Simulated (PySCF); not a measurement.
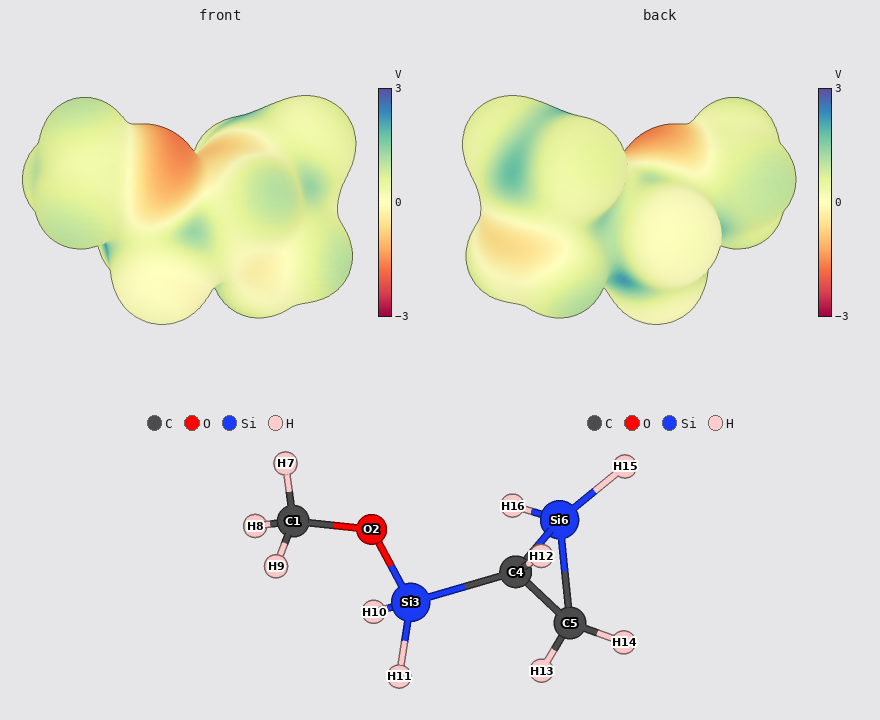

The picture shows: C$_{3}$H$_{10}$OSi$_{2}$. The molecular electrostatic potential painted on the density surface at 0.004 e/bohr³, seen from the front and from behind; the colour scale runs from red (negative) to blue (positive). The bare structure is drawn below in the same view.

Geometry: GFN2-xTB.

Computed with wB97X-D/def2-SVPD, SCF density, gas phase in PySCF 2.14.0.

Input

```
{"job": {"kind": "uv", "xc": "wB97X-D", "basis": "def2-SVPD", "nstates": 8, "ntriplets": 3}, "charge": 0, "multiplicity": 1}
C      2.936117     0.598072    -0.294944
O      1.559815     0.424480    -0.391333
Si     0.641008    -0.574338     0.502894
C     -1.069522    -0.247955    -0.173857
C     -2.249445    -0.907776     0.561412
Si    -2.297414     0.967672     0.592674
H      3.228230     1.400334    -0.973889
H      3.226780     0.865509     0.724100
H      3.463355    -0.317929    -0.574182
H      0.755890    -0.245914     1.932149
H      1.077739    -1.971168     0.344131
H     -1.131022    -0.338581    -1.253150
H     -1.990033    -1.456813     1.455823
H     -2.937816    -1.468826    -0.056106
H     -3.248076     1.627931    -0.288022
H     -1.973204     1.654244     1.830416
```

Run with:

```sh
OMP_NUM_THREADS=1 python probes_run.py task.json out
```

> Where is the surface potential most negative and most positive?

The most negative region (about −1.6 V) lies over O2, the most positive (about +1.9 V) over Si3. O2 is a likely acceptor of a hydrogen bond.

Time and hardware: the TDDFT wB97X-D/def2-SVPD run behind this (16 atoms in its input) needed 71 s of wall time on one thread of Arm Neoverse N1, with a peak memory of 0.88 GiB. The host was shared with other jobs, which can slow a run.
